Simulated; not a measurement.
# CH7FO3Si: geometry relaxation (part 2 of 2)

Continued. System: CH7FO3Si. Method: RKS LDA/def2-SVP. The input holds or restrains some coordinates. It belongs to a series of runs on one base structure; here: pulled along the bonds that form and break, towards end A.

Geometry of the input (Å):
```
Si -0.1591  0.2770  -0.5410
C  0.6212  -1.0360  1.0068
O  -1.7548  0.2540  -0.8424
O  0.4066  -0.7871  -1.6381
O  0.7297  1.6000  -0.8348
H  -0.0579  0.1319  1.3488
F  -0.6519  1.1685  1.1885
H  -0.0148  -1.9102  0.9656
H  1.5281  -1.2397  0.4516
H  0.9501  -0.9020  2.0419
H  -2.3335  0.7983  -0.3133
H  0.1099  -0.7320  -2.5414
H  0.6265  2.3774  -0.2922
```

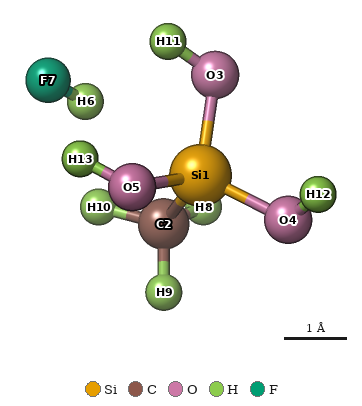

Fig. 1: The geometry at step 15 of the log (ball-and-stick view, seen at a tilt; atoms are numbered from 1 in the order of the input).

### Trajectory as extended XYZ, continued
```
13
Properties=species:S:1:pos:R:3:forces:R:3 step=7 energy=-17776.97044
Si    0.0243   -0.0562   -0.7034   -0.0039   0.0302   0.2665
C     0.6318   -1.0703    0.7385   -0.0624   0.2453   0.1867
O    -1.6224    0.0923   -0.7494   -0.1803   0.0501   0.0655
O     0.4846   -0.9512   -1.9981   -0.0048  -0.0082  -0.0322
O     0.7690    1.4172   -0.7705    0.0620   0.2206   0.0609
H    -0.3719    0.7679    1.8497    0.6940  -1.3056   0.2268
F    -0.8178    1.5498    1.6589   -0.6647   1.2020  -0.4940
H     0.0052   -1.9805    0.8631    0.0454   0.0713   0.0414
H     1.6684   -1.3923    0.4836   -0.0889   0.0549   0.1462
H     0.6884   -0.5375    1.7306    0.0830  -0.2460  -0.2736
H    -2.0307    0.7459   -0.1472    0.2191  -0.0656  -0.0144
H     0.0742   -0.6812   -2.8363   -0.0264   0.0218  -0.1440
H     0.4970    2.0960   -0.1196   -0.0721  -0.2710  -0.0359
13
Properties=species:S:1:pos:R:3:forces:R:3 step=8 energy=-17777.00319
Si    0.0364   -0.0793   -0.7154   -0.1585   0.3336   0.4028
C     0.6326   -1.0674    0.7491   -0.0008   0.0308  -0.0210
O    -1.6129    0.0847   -0.7240   -0.0892  -0.0223  -0.0099
O     0.4746   -0.9419   -2.0359    0.0381  -0.0753  -0.0058
O     0.7717    1.4040   -0.7478    0.0686   0.0854  -0.0369
H    -0.3977    0.7913    1.7983    0.6626  -1.2754   0.2379
F    -0.8288    1.5809    1.5977   -0.6225   1.1597  -0.4541
H     0.0087   -1.9789    0.8754    0.0480   0.0449   0.0529
H     1.6694   -1.3894    0.4987   -0.0421   0.0128   0.1583
H     0.6941   -0.5419    1.7412    0.0285  -0.1196  -0.2486
H    -1.9706    0.7461   -0.0995    0.1462  -0.0172   0.0046
H     0.0581   -0.6501   -2.8650   -0.0127   0.0155  -0.0717
H     0.4644    2.0422   -0.0729   -0.0661  -0.1730  -0.0085
13
Properties=species:S:1:pos:R:3:forces:R:3 step=9 energy=-17777.02960 accepted=F
Si    0.0401   -0.0794   -0.7112    0.2359  -0.1745   0.0204
C     0.6548   -1.0878    0.7383   -0.0479   0.0688  -0.0184
O    -1.6087    0.0884   -0.6715   -0.1037   0.2078   0.2846
O     0.4535   -0.9293   -2.0515   -0.0474   0.0094  -0.0062
O     0.7829    1.4000   -0.7266   -0.1208   0.1715   0.1650
H    -0.5102    0.7698    1.6444    0.2151  -0.4647   0.1503
F    -0.8347    1.6473    1.5452   -0.1369   0.2545  -0.2190
H     0.0370   -1.9968    0.8981   -0.0299   0.0451   0.0055
H     1.7006   -1.4224    0.5470   -0.0806   0.1109  -0.0206
H     0.7053   -0.5288    1.7053   -0.0080  -0.0201   0.0106
H    -1.8927    0.7706   -0.0224    0.0276  -0.1003  -0.2052
H     0.0364   -0.6205   -2.8758    0.0173  -0.0003  -0.0133
H     0.4359    1.9889   -0.0192    0.0792  -0.1080  -0.1536
13
Properties=species:S:1:pos:R:3:forces:R:3 step=10 energy=-17777.03395
Si    0.0418   -0.0817   -0.7274   -0.0196   0.0223   0.2234
C     0.6403   -1.0714    0.7385    0.0362  -0.0150  -0.0730
O    -1.6083    0.0909   -0.6900   -0.0523   0.1081   0.1104
O     0.4596   -0.9413   -2.0600   -0.0326   0.0128   0.0065
O     0.7756    1.4026   -0.7467   -0.0364   0.1101   0.0541
H    -0.4651    0.7592    1.7518    0.4284  -0.9875   0.1767
F    -0.8223    1.5974    1.5691   -0.3841   0.8569  -0.3425
H     0.0221   -1.9799    0.8986    0.0089   0.0207  -0.0110
H     1.6891   -1.3940    0.5476   -0.0637   0.0220   0.0170
H     0.6894   -0.5181    1.7076   -0.0062   0.0290   0.0020
H    -1.8967    0.7820   -0.0562    0.0577  -0.0851  -0.0998
H     0.0473   -0.6378   -2.8890    0.0202  -0.0014   0.0080
H     0.4274    1.9922   -0.0439    0.0436  -0.0929  -0.0720
13
Properties=species:S:1:pos:R:3:forces:R:3 step=11 energy=-17777.03317
Si    0.0354   -0.0920   -0.7263    0.0006   0.0167   0.2348
C     0.6593   -1.0680    0.7377   -0.0166   0.0638  -0.0467
O    -1.6129    0.0937   -0.6435    0.0146   0.0052   0.0046
O     0.4211   -0.9604   -2.0615    0.0033   0.0140  -0.0041
O     0.7676    1.3943   -0.7638   -0.0273   0.0436   0.0379
H    -0.5510    0.7161    1.7243    0.3942  -1.2336   0.1945
F    -0.8430    1.5807    1.5708   -0.3349   1.1267  -0.3327
H     0.0597   -1.9857    0.9104    0.0035  -0.0001  -0.0042
H     1.7141   -1.3655    0.5534   -0.0056  -0.0183  -0.0120
H     0.6980   -0.4941    1.6962   -0.0284   0.0046  -0.0208
H    -1.8639    0.8597   -0.0896   -0.0228   0.0007   0.0040
H     0.0412   -0.6307   -2.8956   -0.0003  -0.0040   0.0030
H     0.4745    1.9520   -0.0126    0.0197  -0.0193  -0.0583
13
Properties=species:S:1:pos:R:3:forces:R:3 step=12 energy=-17777.04918 accepted=F
Si    0.0396   -0.0911   -0.7188    0.1342   0.0500   0.2262
C     0.6762   -1.0643    0.7412   -0.0932   0.1100  -0.0290
O    -1.6071    0.1003   -0.6115   -0.0699   0.0504   0.1294
O     0.4046   -0.9684   -2.0538   -0.0083   0.0180  -0.0238
O     0.7665    1.3977   -0.7831   -0.0026  -0.0805  -0.0718
H    -0.6766    0.6524    1.6781    0.0784  -0.3482   0.0203
F    -0.8091    1.5812    1.5910   -0.0363   0.2303  -0.1602
H     0.0795   -1.9831    0.9160    0.0095  -0.0265  -0.0177
H     1.7298   -1.3568    0.5507    0.0313  -0.0334  -0.0082
H     0.7089   -0.4840    1.6959   -0.0254   0.0137  -0.0559
H    -1.8520    0.8953   -0.0948   -0.0046  -0.0186  -0.0763
H     0.0304   -0.6336   -2.8886    0.0014  -0.0071   0.0063
H     0.5093    1.9546   -0.0222   -0.0145   0.0421   0.0606
13
Properties=species:S:1:pos:R:3:forces:R:3 step=13 energy=-17777.04058
Si    0.0398   -0.0914   -0.7197    0.0330   0.0167   0.1886
C     0.6685   -1.0690    0.7405   -0.0549   0.0954  -0.0663
O    -1.6085    0.0935   -0.6205   -0.0108   0.0181   0.0579
O     0.4142   -0.9622   -2.0567    0.0003   0.0113  -0.0059
O     0.7642    1.3984   -0.7750   -0.0012  -0.0361  -0.0191
H    -0.6078    0.6851    1.6921    0.2415  -1.0366   0.1232
F    -0.8246    1.5821    1.5826   -0.1959   0.9248  -0.2539
H     0.0706   -1.9883    0.9098   -0.0043  -0.0006  -0.0060
H     1.7230   -1.3651    0.5558    0.0118  -0.0046   0.0066
H     0.6949   -0.4884    1.6949    0.0003  -0.0111  -0.0169
H    -1.8596    0.8788   -0.0938   -0.0136  -0.0013  -0.0284
H     0.0347   -0.6305   -2.8901   -0.0012  -0.0019   0.0005
H     0.4905    1.9571   -0.0199   -0.0052   0.0258   0.0196
13
Properties=species:S:1:pos:R:3:forces:R:3 step=14 energy=-17777.04465
Si    0.0448   -0.0947   -0.7159    0.0530   0.0179   0.2198
C     0.6817   -1.0673    0.7433   -0.0485   0.0894  -0.0879
O    -1.6027    0.0917   -0.5842   -0.0353   0.0782   0.0955
O     0.3991   -0.9650   -2.0583    0.0050   0.0085  -0.0130
O     0.7637    1.3973   -0.7841   -0.0179  -0.0170  -0.0015
H    -0.6676    0.6532    1.6601    0.1438  -1.0710   0.0680
F    -0.8246    1.5664    1.5939   -0.1124   0.9838  -0.1926
H     0.0885   -1.9894    0.9139   -0.0028  -0.0030  -0.0061
H     1.7391   -1.3573    0.5661    0.0114  -0.0080   0.0017
H     0.6963   -0.4776    1.6917   -0.0031  -0.0110  -0.0212
H    -1.8468    0.9207   -0.1232    0.0044  -0.0662  -0.0640
H     0.0136   -0.6288   -2.8873   -0.0006  -0.0064   0.0016
H     0.5149    1.9510   -0.0161    0.0029   0.0048  -0.0002
13
Properties=species:S:1:pos:R:3:forces:R:3 step=15 energy=-17777.06310
Si    0.0530   -0.0951   -0.7103    0.1543  -0.0146   0.2585
C     0.6950   -1.0637    0.7481   -0.0166   0.0557  -0.1250
O    -1.5942    0.0856   -0.5392   -0.0654   0.1360   0.1711
O     0.3892   -0.9634   -2.0589   -0.0128   0.0194  -0.0060
O     0.7600    1.4014   -0.7929   -0.0393  -0.0319  -0.0388
H    -0.7513    0.6176    1.5971   -0.0363  -0.7044  -0.0327
F    -0.7944    1.5523    1.6170    0.0258   0.6290  -0.1000
H     0.1019   -1.9865    0.9165    0.0009  -0.0038  -0.0073
H     1.7537   -1.3543    0.5784   -0.0019  -0.0049  -0.0025
H     0.6975   -0.4675    1.6913   -0.0135   0.0011  -0.0318
H    -1.8352    0.9529   -0.1517   -0.0019  -0.0813  -0.1111
H    -0.0108   -0.6289   -2.8816    0.0043  -0.0088  -0.0055
H     0.5357    1.9497   -0.0139    0.0026   0.0086   0.0309
13
Properties=species:S:1:pos:R:3:forces:R:3 step=16 energy=-17777.12804
Si    0.0745   -0.1080   -0.6947   -0.0315  -0.0142   0.3947
C     0.7221   -1.0652    0.7621    0.0581  -0.0440  -0.2249
O    -1.5734    0.0605   -0.3848    0.1592   0.3763   0.2222
O     0.3508   -0.9560   -2.0670    0.0300  -0.0013  -0.0167
O     0.7106    1.4185   -0.8103   -0.0404  -0.0783  -0.0339
H    -0.8245    0.6080    1.4454   -0.4629  -1.0247  -0.3500
F    -0.7374    1.5108    1.6593    0.3029   1.0543   0.2140
H     0.1259   -1.9910    0.9090    0.0196   0.0035  -0.0143
H     1.7868   -1.3505    0.6290   -0.0030  -0.0048   0.0114
H     0.6617   -0.4624    1.6974    0.0244   0.0064  -0.0716
H    -1.7999    1.0119   -0.2741   -0.0527  -0.2944  -0.1452
H    -0.0444   -0.6024   -2.8835    0.0046   0.0016  -0.0149
H     0.5473    1.9259    0.0124   -0.0083   0.0196   0.0292
13
Properties=species:S:1:pos:R:3:forces:R:3 step=17 energy=-17777.25332 accepted=F
Si    0.0876   -0.1101   -0.6851    0.2995  -0.1735   0.6585
C     0.7339   -1.0540    0.7768    0.1901  -0.1647  -0.3324
O    -1.5523    0.0633   -0.2599    0.2037   0.8145   0.2289
O     0.3217   -0.9537   -2.0684   -0.0925   0.0845  -0.0234
O     0.6801    1.4319   -0.8284   -0.1782   0.0588   0.2352
H    -0.9319    0.6003    1.2826   -0.1470   1.2473   0.4272
F    -0.6310    1.4345    1.7502   -0.1972  -1.1710  -0.7601
H     0.1330   -1.9789    0.9150    0.0245   0.0053  -0.0022
H     1.7987   -1.3460    0.6614   -0.0130  -0.0166  -0.0138
H     0.6483   -0.4392    1.7002   -0.0227   0.0363  -0.1211
H    -1.7819    1.0202   -0.3821   -0.1323  -0.5359  -0.0703
H    -0.0599   -0.5873   -2.8866    0.0455  -0.0103  -0.0017
H     0.5538    1.9191    0.0244    0.0195  -0.1747  -0.2247
13
Properties=species:S:1:pos:R:3:forces:R:3 step=18 energy=-17777.20025
Si    0.0863   -0.1058   -0.6905    0.1265  -0.1602   0.5760
C     0.7293   -1.0579    0.7701    0.1711  -0.1115  -0.3369
O    -1.5474    0.0764   -0.3009    0.3268  -0.5199   0.1644
O     0.3318   -0.9547   -2.0691   -0.0322   0.0681  -0.0111
O     0.7035    1.4251   -0.8194   -0.0425  -0.0155  -0.0515
H    -0.8812    0.5955    1.3670   -0.6569  -0.7085  -0.4834
F    -0.7154    1.4572    1.7033    0.4370   0.8382   0.3337
H     0.1189   -1.9734    0.9235    0.0125   0.0066   0.0009
H     1.7879   -1.3641    0.6382    0.0042  -0.0228  -0.0041
H     0.6785   -0.4402    1.6936   -0.0265   0.0311  -0.0642
H    -1.7910    1.0096   -0.3419   -0.3401   0.6014  -0.1348
H    -0.0544   -0.5917   -2.8864    0.0289  -0.0070  -0.0040
H     0.5534    1.9240    0.0126   -0.0089   0.0000   0.0149
13
Properties=species:S:1:pos:R:3:forces:R:3 step=19 energy=-17777.28440
Si    0.1046   -0.1126   -0.6868    0.1564  -0.2632   0.6272
C     0.7343   -1.0561    0.7817    0.2746  -0.1825  -0.4596
O    -1.5181    0.0608   -0.2267    0.1118   0.0858   0.1107
O     0.3189   -0.9396   -2.0837   -0.0475   0.0728  -0.0062
O     0.6757    1.4339   -0.8307   -0.0096  -0.0116  -0.0454
H    -0.9048    0.6060    1.3000   -0.8133  -0.5148  -0.5517
F    -0.6522    1.3982    1.7536    0.5123   0.7253   0.3918
H     0.0826   -1.9369    0.9703    0.0058   0.0412  -0.0158
H     1.7762   -1.4185    0.6568   -0.0100   0.0197   0.0307
H     0.6925   -0.3853    1.6658    0.0213  -0.0142  -0.0073
H    -1.8076    0.9747   -0.4144   -0.2380   0.0437  -0.1061
H    -0.0396   -0.5436   -2.8985    0.0472  -0.0080   0.0039
H     0.5377    1.9190    0.0126   -0.0111   0.0057   0.0279
13
Properties=species:S:1:pos:R:3:forces:R:3 step=20 energy=-17777.34628
Si    0.1114   -0.1175   -0.6833    0.1922  -0.2290   0.7438
C     0.7355   -1.0452    0.7951    0.3327  -0.3081  -0.5083
O    -1.5040    0.0682   -0.1731    0.1061   0.1841  -0.0271
O     0.2956   -0.9293   -2.0932   -0.0557   0.0278   0.0623
O     0.6596    1.4359   -0.8454   -0.0433   0.1775   0.2657
H    -0.9150    0.6302    1.2495   -0.7570  -0.0597  -0.2945
F    -0.5619    1.3128    1.8307    0.3458   0.3736   0.1220
H     0.0501   -1.8969    1.0062    0.0432   0.0739  -0.0138
H     1.7641   -1.4502    0.6788   -0.0648   0.0500   0.0137
H     0.7064   -0.3416    1.6544    0.0222  -0.0671  -0.0305
H    -1.8551    0.9126   -0.5240   -0.2069  -0.0562   0.0045
H    -0.0182   -0.4975   -2.9067    0.0388   0.0216  -0.0536
H     0.5317    1.9186    0.0111    0.0466  -0.1885  -0.2842
13
Properties=species:S:1:pos:R:3:forces:R:3 step=21 energy=-17777.32775
Si    0.0818   -0.1079   -0.6688    0.3416  -0.1568   0.4954
C     0.7130   -1.0593    0.7932    0.2600  -0.3170  -0.4702
O    -1.5149    0.0759   -0.1436   -0.1884   0.3821  -0.0842
O     0.2505   -0.9270   -2.0783   -0.0662   0.0433  -0.0186
O     0.6993    1.4207   -0.8534   -0.1040  -0.2451  -0.1534
H    -0.8352    0.7009    1.2751   -1.2418  -0.8797  -0.8668
F    -0.5107    1.3881    1.8203    0.7972   1.1674   0.7565
H     0.0714   -1.9481    0.9735   -0.0427   0.0305  -0.0221
H     1.7538   -1.4216    0.6724    0.0421   0.0259  -0.0562
H     0.6757   -0.4128    1.6910   -0.0292   0.0940   0.0209
H    -2.0265    0.8130   -0.5505    0.1818  -0.3088   0.1462
H     0.0952   -0.4388   -2.9070    0.0478  -0.0050   0.0380
H     0.5467    1.9171   -0.0240    0.0020   0.1689   0.2145
13
Properties=species:S:1:pos:R:3:forces:R:3 step=22 energy=-17777.31554 accepted=F
Si    0.0724   -0.1468   -0.6864   -0.6832   0.1791   1.2658
C     0.6999   -1.0524    0.8019    0.3501   0.0027  -0.7422
O    -1.5226    0.0836   -0.0978    0.2845  -0.3109  -0.0813
O     0.2029   -0.9387   -2.1071   -0.0074  -0.0019  -0.2649
O     0.6296    1.3862   -0.8703    0.3898   0.4212  -0.1156
H    -0.8541    0.6906    1.3321   -1.1934  -0.7012  -0.9603
F    -0.4245    1.3684    1.8201    0.7857   1.1159   0.7309
H    -0.0050   -1.8781    1.0111    0.0740  -0.2025   0.1186
H     1.7243   -1.4278    0.6093    0.0070  -0.2065   0.1822
H     0.7131   -0.3380    1.6543    0.0090  -0.1264  -0.1116
H    -2.0741    0.7536   -0.5455    0.0511   0.0105  -0.0208
H     0.2856   -0.3779   -2.9027   -0.0088  -0.0837   0.0924
H     0.5527    1.8775   -0.0190   -0.0583  -0.0964  -0.0931
13
Properties=species:S:1:pos:R:3:forces:R:3 step=23 energy=-17777.35025
Si    0.0741   -0.1192   -0.6738    0.1730  -0.1183   0.6038
C     0.7092   -1.0555    0.7968    0.3016  -0.2925  -0.5340
O    -1.5136    0.0798   -0.1147   -0.0216   0.0822  -0.0359
O     0.2077   -0.9279   -2.0939   -0.0491   0.0368   0.0188
O     0.6845    1.4067   -0.8800   -0.0387  -0.0654  -0.0077
H    -0.8542    0.6890    1.2933   -1.2142  -0.7652  -0.8723
F    -0.4886    1.3627    1.8339    0.7891   1.1179   0.7452
H     0.0461   -1.9224    1.0031   -0.0114   0.0173  -0.0100
H     1.7422   -1.4374    0.6637    0.0070   0.0041  -0.0168
H     0.6917   -0.3782    1.6738   -0.0124   0.0319  -0.0043
H    -2.0412    0.7846   -0.5428    0.0338  -0.0852   0.0379
H     0.1858   -0.3967   -2.9105    0.0258  -0.0044   0.0368
H     0.5563    1.9148   -0.0490    0.0174   0.0409   0.0384
```

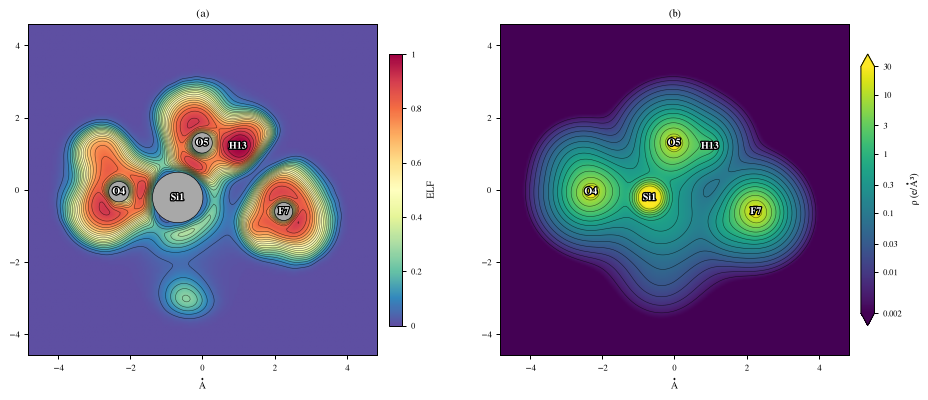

Fig. 2: (a) ELF; (b) total electron density on the plane of atoms Si1, O5 and H13. Grey discs, where drawn, cover atomic cores. The section cuts through Si, O, F and H sites. Si–O (1.64 Å): ρ is about 1.1 e/Å³ halfway; the ELF peaks at about 0.90 between the atoms, which marks a polar covalent bond.

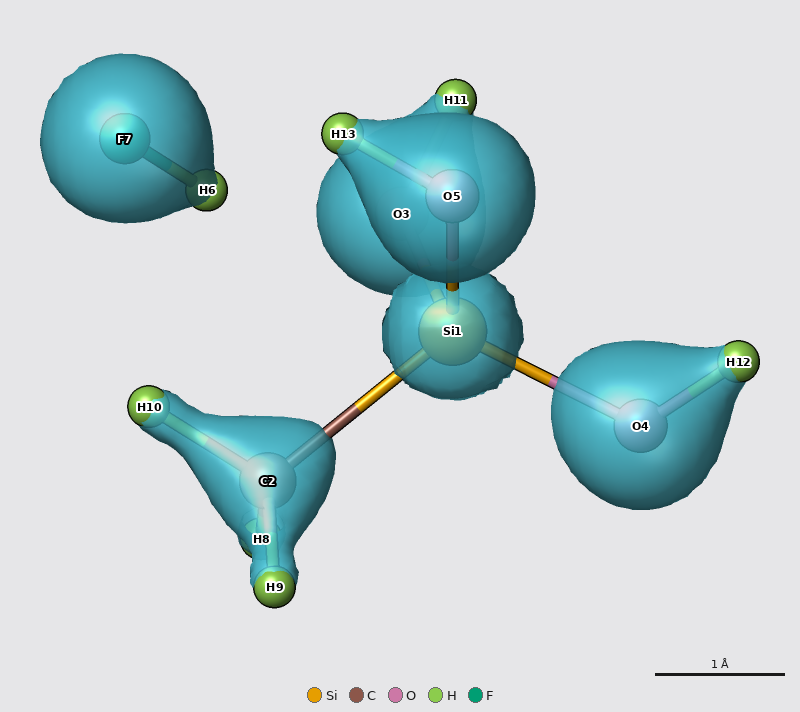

Fig. 3: Isosurface of the total electron density at 1.5 e/Å³ (cyan), seen face on. At this value the surface falls into six separate pieces. It is pinched off along the Si···H (2.32 Å), Si–O (1.64 Å) and C–Si (1.86 Å) contacts. On the grid the lowest density along these lines, outside the cores, is 0.2 e/Å³ (Si···H, 2.32 Å), 0.96 e/Å³ (Si–O, 1.64 Å), 0.83 e/Å³ (C–Si, 1.86 Å) and 2.2 e/Å³ (F–H, 0.94 Å).

### Key numbers

| quantity | value |
| --- | --- |
| outcome | converged under the restraints of the input |
| total energy | −17777.3503 eV |
| mean-field energy | −17777.3503 eV |
| largest force (length of the vector) at the end, held atoms and coordinates included | 1.680 eV/Å |
| hardware | 4 threads of Arm Neoverse N1, 16 GiB of memory available, shared host |
| wall time | 39 s (CPU time 2.3 min) |
| peak memory | 0.17 GiB |
